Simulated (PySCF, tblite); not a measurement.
# C₄H₆BrClGa₂: geometry, infrared bands and NMR shifts

Aim: predict the infrared bands and NMR shifts of C₄H₆BrClGa₂ (`C#C/C=[CH]/[Ga@@H-]1[Cl+][GaH2-][Br+]1`).

Programs: tblite 0.8.0 and PySCF 2.14.0, with density-fitted response routines of our own. Each step states its level of theory. These are calculated values for one molecule in the gas phase, unless marked as measured. Atoms are numbered from 0 throughout.

## Step 1: Starting geometry

14 atoms, charge 0, multiplicity 1; geometry from: force field or distance geometry start.

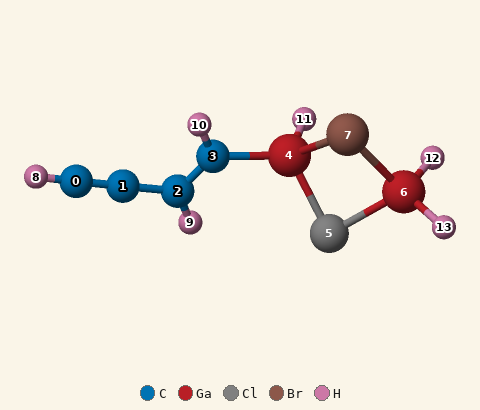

The starting geometry (carbon blue, gallium red, chlorine grey, bromine brown, hydrogen pink), atoms numbered.

## Step 2: Geometry optimisation with GFN2-xTB

The job: settings as JSON, then the geometry in Å.

```
{"job": {"kind": "relax", "xc": "GFN2-xTB", "basis": "xTB"}, "charge": 0, "multiplicity": 1}
C      4.458100     0.294900    -0.388000
C      3.253500     0.541200    -0.463000
C      1.845000     0.812300    -0.543600
C      1.003400    -0.158500    -0.311100
Ga    -0.952700    -0.021100    -0.362000
Cl    -1.813600     1.800200     0.480500
Ga    -3.581200     0.584900     1.021400
Br    -2.063500    -1.209200     1.367000
H      5.490400     0.075800    -0.341700
H      1.456500     1.791600    -0.803200
H      1.414400    -1.154100    -0.040500
H     -1.617800    -0.362600    -1.799500
H     -4.560900     0.238900    -0.203400
H     -4.332200     1.045100     2.365000
```

On the command line:

```
$ OMP_NUM_THREADS=1 python probes_run.py task.json out
```

The driver reads the jobs from task.json and runs them one after another.

The log of the run:

```text
step      E/eV     max force
  0    -616.64928    2.906
  1    -616.71067    6.787
  2    -616.93971    2.411
  3    -617.06031    1.221
  4    -617.11447    0.413
  5    -617.14608    0.438
  6    -617.16132    0.373
  7    -617.18512    0.309
  8    -617.19818    0.265
  9    -617.20851    0.269
 10    -617.21711    0.277
 11    -617.22819    0.277
 12    -617.23890    0.238
 13    -617.24524    0.183
 14    -617.24828    0.136
 15    -617.25084    0.130
 16    -617.25351    0.134
 17    -617.25636    0.203
 18    -617.25903    0.208
 19    -617.26117    0.142
 20    -617.26292    0.116
 21    -617.26461    0.104
 22    -617.26634    0.122
 23    -617.26809    0.112
 24    -617.26961    0.093
 25    -617.27083    0.087
 26    -617.27191    0.115
 27    -617.27290    0.113
 28    -617.27373    0.076
 29    -617.27439    0.059
 30    -617.27497    0.058
 31    -617.27568    0.080
 32    -617.27677    0.100
 33    -617.27840    0.111
 34    -617.28048    0.129
 35    -617.28256    0.105
 36    -617.28419    0.104
 37    -617.28542    0.108
 38    -617.28674    0.097
 39    -617.28870    0.137
 40    -617.29140    0.158
 41    -617.29408    0.124
 42    -617.29590    0.121
 43    -617.29716    0.117
 44    -617.29848    0.094
 45    -617.30045    0.127
 46    -617.30347    0.154
 47    -617.30728    0.171
 48    -617.31110    0.174
 49    -617.31484    0.164
 50    -617.31893    0.213
 51    -617.31981    0.251
 52    -617.32645    0.188
 53    -617.33010    0.154
 54    -617.33755    0.159
 55    -617.34009    0.135
 56    -617.34374    0.148
 57    -617.34589    0.112
 58    -617.34740    0.086
 59    -617.34858    0.092
 60    -617.35002    0.095
 61    -617.35146    0.105
 62    -617.35300    0.104
 63    -617.35446    0.089
 64    -617.35569    0.088
 65    -617.35676    0.089
 66    -617.35789    0.106
 67    -617.35954    0.099
 68    -617.36140    0.096
 69    -617.36280    0.073
 70    -617.36351    0.055
 71    -617.36403    0.058
 72    -617.36453    0.060
 73    -617.36535    0.071
 74    -617.36622    0.085
 75    -617.36706    0.080
 76    -617.36772    0.057
 77    -617.36829    0.045
 78    -617.36881    0.041
 79    -617.36926    0.057
 80    -617.36962    0.047
 81    -617.36995    0.046
 82    -617.37047    0.050
 83    -617.37152    0.073
 84    -617.37304    0.101
 85    -617.37448    0.091
 86    -617.37535    0.061
 87    -617.37586    0.058
 88    -617.37628    0.053
 89    -617.37678    0.053
 90    -617.37738    0.074
 91    -617.37801    0.064
 92    -617.37850    0.041
 93    -617.37880    0.046
 94    -617.37898    0.052
 95    -617.37917    0.051
 96    -617.37952    0.062
 97    -617.38031    0.061
 98    -617.38130    0.063
 99    -617.38228    0.052
100    -617.38280    0.040
101    -617.38307    0.033
102    -617.38337    0.037
103    -617.38376    0.040
104    -617.38408    0.053
105    -617.38432    0.044
106    -617.38451    0.041
107    -617.38474    0.074
108    -617.38498    0.052
109    -617.38523    0.054
110    -617.38538    0.024
111    -617.38542    0.024
112    -617.38548    0.038
113    -617.38555    0.042
114    -617.38564    0.028
115    -617.38574    0.026
116    -617.38582    0.023
117    -617.38590    0.030
118    -617.38599    0.029
119    -617.38609    0.024
120    -617.38626    0.027
121    -617.38655    0.042
122    -617.38698    0.053
123    -617.38748    0.053
124    -617.38785    0.040
125    -617.38807    0.032
126    -617.38822    0.032
127    -617.38837    0.034
128    -617.38857    0.035
129    -617.38904    0.038
130    -617.38934    0.035
131    -617.38983    0.035
132    -617.39019    0.038
133    -617.39046    0.023
134    -617.39060    0.028
135    -617.39070    0.028
136    -617.39080    0.037
137    -617.39091    0.025
138    -617.39100    0.021
139    -617.39110    0.019
140    -617.39117    0.015
141    -617.39123    0.034
142    -617.39130    0.023
143    -617.39142    0.030
144    -617.39165    0.038
145    -617.39187    0.042
146    -617.39209    0.042
147    -617.39228    0.044
148    -617.39251    0.036
149    -617.39281    0.046
150    -617.39320    0.067
151    -617.39378    0.072
152    -617.39446    0.111
153    -617.39386    0.173
154    -617.39543    0.128
155    -617.39570    0.094
156    -617.39637    0.041
157    -617.39677    0.080
158    -617.39724    0.062
159    -617.39783    0.050
160    -617.39801    0.096
161    -617.39837    0.062
162    -617.39869    0.046
163    -617.39965    0.090
164    -617.40052    0.116
165    -617.40131    0.083
166    -617.39871    0.347
167    -617.40313    0.105
168    -617.40411    0.100
169    -617.40436    0.259
170    -617.40678    0.098
171    -617.40842    0.088
172    -617.41241    0.278
173    -617.41525    0.105
174    -617.41668    0.132
175    -617.41801    0.201
176    -617.41967    0.070
177    -617.42094    0.050
178    -617.42269    0.147
179    -617.42373    0.100
180    -617.42521    0.088
181    -617.42626    0.072
182    -617.42746    0.143
183    -617.42834    0.087
184    -617.42931    0.110
185    -617.43065    0.111
186    -617.43156    0.116
187    -617.43258    0.083
188    -617.43332    0.071
189    -617.43382    0.059
190    -617.43398    0.063
191    -617.43419    0.041
192    -617.43444    0.028
193    -617.43463    0.025
194    -617.43473    0.028
195    -617.43480    0.021
196    -617.43488    0.023
197    -617.43497    0.020
198    -617.43507    0.025
199    -617.43514    0.023
200    -617.43519    0.021
201    -617.43524    0.015
202    -617.43530    0.017
203    -617.43539    0.026
204    -617.43548    0.033
205    -617.43556    0.026
206    -617.43563    0.024
207    -617.43574    0.022
208    -617.43589    0.028
209    -617.43604    0.045
210    -617.43616    0.024
211    -617.43626    0.027
212    -617.43636    0.022
213    -617.43649    0.024
214    -617.43658    0.028
215    -617.43664    0.023
216    -617.43670    0.016
217    -617.43675    0.019
218    -617.43678    0.011
219    -617.43680    0.010
220    -617.43681    0.007
```

Along the way: (not every step is listed)

| step | energy from step 0 (eV) | largest force (eV/Å) |
| --- | --- | --- |
| 0 | 0.0000 | 2.9061 |
| 1 | -0.0614 | 6.7867 |
| 2 | -0.2904 | 2.4110 |
| 3 | -0.4110 | 1.2215 |
| 4 | -0.4652 | 0.4127 |
| 5 | -0.4968 | 0.4378 |
| 6 | -0.5120 | 0.3726 |
| 7 | -0.5358 | 0.3092 |
| 8 | -0.5489 | 0.2650 |
| 28 | -0.6245 | 0.0755 |
| 48 | -0.6618 | 0.1744 |
| 68 | -0.7121 | 0.0956 |
| 88 | -0.7270 | 0.0526 |
| 108 | -0.7357 | 0.0516 |
| 128 | -0.7393 | 0.0354 |
| 148 | -0.7432 | 0.0361 |
| 168 | -0.7548 | 0.0999 |
| 188 | -0.7840 | 0.0707 |
| 208 | -0.7866 | 0.0282 |
| 215 | -0.7874 | 0.0234 |
| 216 | -0.7874 | 0.0162 |
| 217 | -0.7875 | 0.0186 |
| 218 | -0.7875 | 0.0110 |
| 219 | -0.7875 | 0.0100 |
| 220 | -0.7875 | 0.0072 |

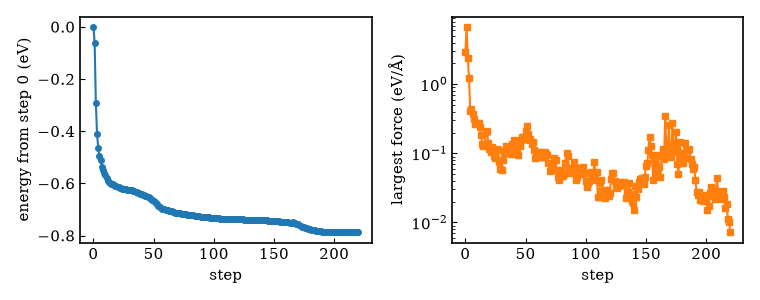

Energy and force, step by step.

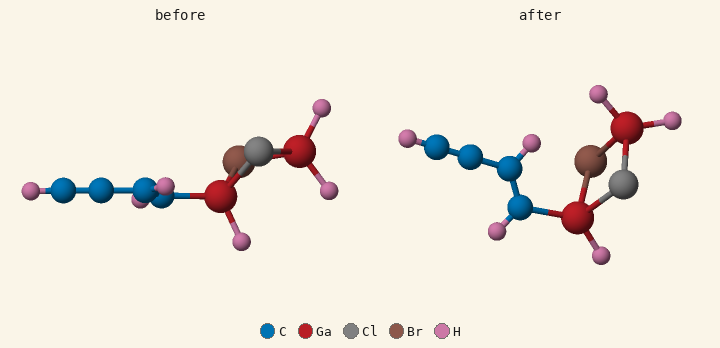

Before and after, at one scale.

Distances of close pairs at the start and the end, largest changes first:

| bond | before (Å) | after (Å) | change (Å) |
| --- | --- | --- | --- |
| Ga4–Br7 | 2.374 | 2.611 | +0.237 |
| Ga4–Cl5 | 2.184 | 2.311 | +0.128 |
| Ga6–Br7 | 2.375 | 2.465 | +0.090 |
| Ga4–H11 | 1.620 | 1.556 | -0.065 |
| Ga6–H12 | 1.606 | 1.543 | -0.063 |
| Ga6–H13 | 1.607 | 1.550 | -0.057 |
| Cl5–Ga6 | 2.212 | 2.268 | +0.056 |
| C3–Ga4 | 1.962 | 2.002 | +0.040 |

The next job starts from the end point, and lists it.

## Step 3: Harmonic vibrations with GFN2-xTB

The job: settings as JSON, then the geometry in Å.

```
{"job": {"kind": "ir", "xc": "GFN2-xTB", "basis": "xTB"}, "charge": 0, "multiplicity": 1}
C      3.810544     0.729961     0.488515
C      2.649288     0.540072     0.243948
C      1.288982     0.323113    -0.046513
C      0.845664    -0.349289    -1.121785
Ga    -1.130840    -0.557789    -1.360487
Cl    -2.147958     1.488590    -1.014244
Ga    -2.601926     1.031803     1.160911
Br    -2.014800    -1.353958     0.963612
H      4.824309     0.892812     0.705120
H      0.592372     0.752737     0.682542
H      1.581427    -0.756838    -1.810945
H     -2.045066    -1.323873    -2.359223
H     -4.122551     1.150388     1.395830
H     -1.530121     1.711821     2.050554
```

The log of the run:

```text
mode    cm-1     km/mol
  1      38.3      1.12
  2      40.8      0.21
  3      72.5      1.68
  4      79.4      0.22
  5      88.8      1.47
  6     117.0      6.34
  7     140.0      2.36
  8     144.2      5.71
  9     202.8     20.11
 10     223.2     73.78
 11     228.2      9.52
 12     255.7     20.87
 13     341.8      1.09
 14     392.4      7.96
 15     399.5     16.94
 16     403.3     53.67
 17     451.3     71.33
 18     511.7    198.46
 19     533.3    548.52
 20     601.7     30.36
 21     619.9      0.13
 22     669.5    352.82
 23     685.6     52.03
 24     729.5     27.56
 25     972.1     19.55
 26    1015.9      3.90
 27    1139.7      7.33
 28    1257.7      9.34
 29    1566.7      5.84
 30    1660.6    314.33
 31    1693.6    309.72
 32    1733.3    315.98
 33    2241.0     12.35
 34    2871.6     61.07
 35    2980.4     24.37
 36    3393.0      8.20
```

The strongest bands and the atoms that carry them (share of the mass-weighted mode):

| cm⁻¹ | km/mol | atoms |
| --- | --- | --- |
| 223 | 73.8 | Cl5 60 %, Ga4 25 % |
| 451 | 71.3 | H11 89 % |
| 512 | 198.5 | H11 90 % |
| 533 | 548.5 | H13 46 %, H12 43 % |
| 670 | 352.8 | H13 52 %, H12 46 % |
| 1661 | 314.3 | H11 94 % |
| 1694 | 309.7 | H13 96 % |
| 1733 | 316.0 | H12 97 % |

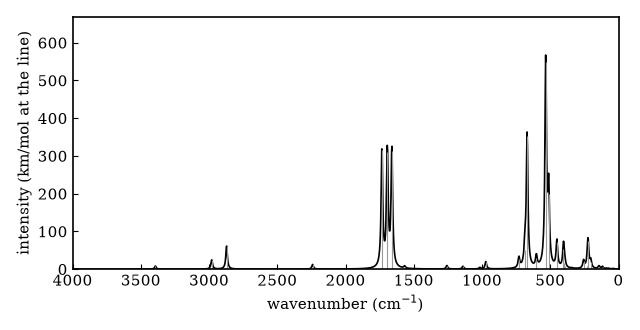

The infrared spectrum from these modes, unscaled. Lines are broadened to a width of 14 cm⁻¹ (Lorentzian).

## Step 4: Shielding tensors: PBE0/pcSseg-1

Same as in step 3 but for these lines:

```diff
@@ -1,2 +1,2 @@
-{"job": {"kind": "ir", "xc": "GFN2-xTB", "basis": "xTB"}, "charge": 0, "multiplicity": 1}
+{"job": {"kind": "nmr", "xc": "PBE0", "basis": "pcSseg-1"}, "charge": 0, "multiplicity": 1}
 C      3.810544     0.729961     0.488515
```

Level: GIAO PBE0/pcSseg-1 NMR shielding, non-relativistic, gas phase.

The log of the run:

```text
coarse grid: 64032 points
cycle   1  E = -7038.0810913820  dE = -1.436e+00  |g| = 1.551e+00  |ddm| = 4.072e+00
cycle   2  E = -7037.9866407507  dE =  9.445e-02  |g| = 1.661e+00  |ddm| = 1.765e+00
cycle   3  E = -7038.2532477116  dE = -2.666e-01  |g| = 2.034e-01  |ddm| = 1.136e+00
cycle   4  E = -7038.2571832764  dE = -3.936e-03  |g| = 5.178e-02  |ddm| = 1.539e-01
cycle   5  E = -7038.2574219788  dE = -2.387e-04  |g| = 2.453e-02  |ddm| = 5.367e-02
cycle   6  E = -7038.2575692776  dE = -1.473e-04  |g| = 5.410e-03  |ddm| = 1.991e-02
cycle   7  E = -7038.2575758792  dE = -6.602e-06  |g| = 1.240e-03  |ddm| = 6.051e-03
final grid: 128464 points
cycle   8  E = -7038.2575215062  dE =  1.931e-07  |g| = 1.778e-03  |ddm| = 4.071e-03
cycle   9  E = -7038.2575205196  dE =  9.866e-07  |g| = 2.834e-03  |ddm| = 4.038e-03
cycle  10  E = -7038.2575220318  dE = -1.512e-06  |g| = 5.341e-04  |ddm| = 2.365e-03
cycle  11  E = -7038.2575221030  dE = -7.120e-08  |g| = 5.102e-05  |ddm| = 4.311e-04
cycle  12  E = -7038.2575221036  dE = -5.894e-10  |g| = 2.191e-05  |ddm| = 7.101e-05
converged SCF energy = -7038.2575221036

GIAO shielding tensors (ppm)
atom      isotropic    diamagn.    paramagn.     s11        s22        s33       span
  0 C       91.429     257.122    -165.693     41.609     45.179    187.500    145.891
  1 C      100.075     249.174    -149.099     -3.153      1.877    301.502    304.656
  2 C       43.659     259.931    -216.272    -77.238     51.394    156.821    234.059
  3 C       25.963     258.870    -232.908    -93.407     12.844    158.452    251.859
  4 Ga    1473.212    2634.450   -1161.238   1313.001   1316.875   1789.760    476.759
  5 Cl     938.785    1149.506    -210.721    805.641    957.578   1053.136    247.495
  6 Ga    1439.614    2635.841   -1196.227   1303.239   1351.275   1664.327    361.088
  7 Br    2636.412    3125.879    -489.467   2334.477   2665.739   2909.021    574.544
  8 H       28.457      33.469      -5.012     24.722     25.004     35.644     10.922
  9 H       24.504      32.243      -7.738     19.781     22.230     31.502     11.721
 10 H       24.064      30.354      -6.290     21.814     23.542     26.835      5.021
 11 H       25.825      26.227      -0.402     19.415     20.309     37.750     18.334
 12 H       26.279      26.752      -0.472     19.829     20.466     38.544     18.715
 13 H       26.048      27.433      -1.385     19.735     21.120     37.289     17.554
```

Wall time 1.9 min (1 thread of Arm Neoverse N1, shared host); peak memory 1.1 GiB.

The references, computed at this level on geometries of the same kind, shield at (ppm): ¹H TMS 31.72, ¹³C TMS 186.9, ³⁵Cl HCl 950, ⁷⁹Br HBr 2622. Their shielding less the atom's gives the shift. The references are single molecules in the gas phase.

| atoms | environment | σ (ppm) | δ (ppm) |
| --- | --- | --- | --- |
| C3 | alkene CH | 26.0 | 161.0 |
| C2 | alkene CH | 43.7 | 143.3 |
| C0 | terminal alkyne carbon | 91.4 | 95.5 |
| C1 | alkyne carbon | 100.1 | 86.8 |
| H10 | hydrogen on an alkene CH | 24.06 | 7.65 |
| H9 | hydrogen on an alkene CH | 24.50 | 7.21 |
| H11 | hydrogen on a Ga bonded to C, Br, Cl, in a 4-membered ring | 25.82 | 5.89 |
| H13 | hydrogen on a Ga bonded to Br, Cl, in a 4-membered ring | 26.05 | 5.67 |
| H12 | hydrogen on a Ga bonded to Br, Cl, in a 4-membered ring | 26.28 | 5.44 |
| H8 | hydrogen on a terminal alkyne carbon | 28.46 | 3.26 |
| Ga6 | Ga bonded to Br, Cl, 2 H, in a 4-membered ring | 1440 | – |
| Ga4 | Ga bonded to C, Br, Cl, H, in a 4-membered ring | 1473 | – |
| Cl5 | chlorine bonded to 2 Ga, in a 4-membered ring | 939 | 11 |
| Br7 | bromine bonded to 2 Ga, in a 4-membered ring | 2636 | -14 |

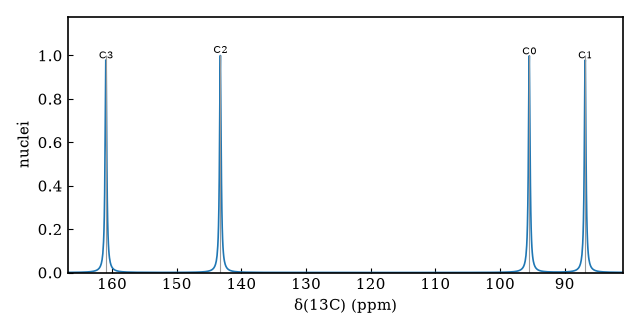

¹³C lines at the computed shifts, without couplings. Lines are broadened to a width of 0.30 ppm (Lorentzian).

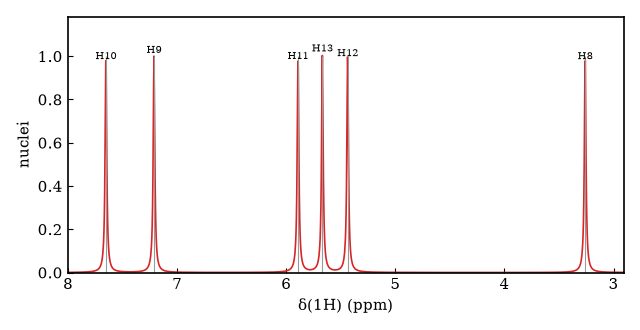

¹H lines at the computed shifts, without couplings. Lines are broadened to a width of 0.02 ppm (Lorentzian).

Charges from the same density, by scheme (e):

| atoms | Mulliken | IAO | Hirshfeld | ESP fit |
| --- | --- | --- | --- | --- |
| C0 | -0.36 | -0.22 | -0.10 | -0.53 |
| C1 | 0.31 | -0.02 | -0.04 | 0.28 |
| C2 | -0.19 | -0.12 | -0.03 | -0.40 |
| C3 | -0.47 | -0.40 | -0.16 | -0.09 |
| Ga4 | 0.84 | 0.57 | 0.37 | 0.48 |
| Cl5 | -0.38 | -0.19 | -0.07 | -0.17 |
| Ga6 | 0.53 | 0.40 | 0.30 | 0.49 |
| Br7 | -0.42 | -0.17 | -0.09 | -0.19 |

Hirshfeld charges:

C0 -0.10; C1 -0.04; C2 -0.03; C3 -0.16; Ga4 0.37; Cl5 -0.07; Ga6 0.30; Br7 -0.09; H8 0.10; H9 0.04; H10 0.05; H11 -0.11; H12 -0.13; H13 -0.13

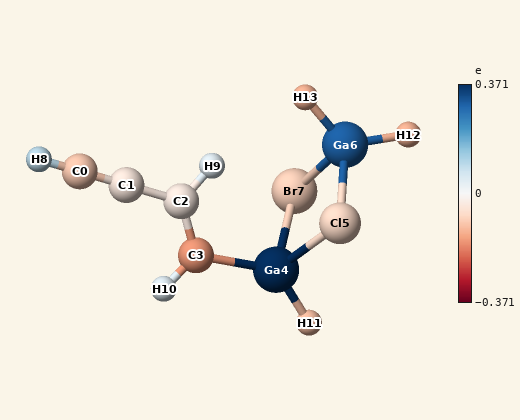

Hirshfeld charges, as colours on the atoms.

Mayer bond orders: C0–C1 2.34, C1–C2 1.16, C2–C3 1.81, C3–Ga4 0.79, Ga4–Cl5 0.49, Cl5–Ga6 0.48, Ga6–Br7 0.50, Br7–Ga4 0.45.

## Step 5: Outcome

```
                                 quantity                                   value
strongest single infrared mode (GFN2-xTB)                    533 cm⁻¹, 549 km/mol
             zero-point energy (GFN2-xTB)                           43.6 kcal/mol
   ¹³C shifts against TMS (PBE0/pcSseg-1)            161.0, 143.3, 95.5, 86.8 ppm
    ¹H shifts against TMS (PBE0/pcSseg-1)  7.65, 7.21, 5.89, 5.67, 5.44, 3.26 ppm
  ³⁵Cl shifts against HCl (PBE0/pcSseg-1)                                  11 ppm
  ⁷⁹Br shifts against HBr (PBE0/pcSseg-1)                                 -14 ppm
         shieldings of Ga (PBE0/pcSseg-1)              Ga6 1439.6, Ga4 1473.2 ppm
```

**Reading.** The optimisation took 220 steps and gained 0.788 eV; among the close pairs (by a distance rule), Ga4–Br7 changed most, from 2.374 to 2.611 Å. No mode is imaginary among the 36: a minimum at this level. The strongest single mode, at 533 cm⁻¹, moves mainly H13 and H12. GFN2-xTB is a fitted tight-binding method: band positions and strengths are rough. Its intensities can rank the bands wrongly. At PBE0/pcSseg-1: The widest tensor belongs to Br7: span 575 ppm, with a paramagnetic part of -489 ppm. Spin-orbit coupling is left out, which matters for shieldings and couplings at and beside the heavy atoms.
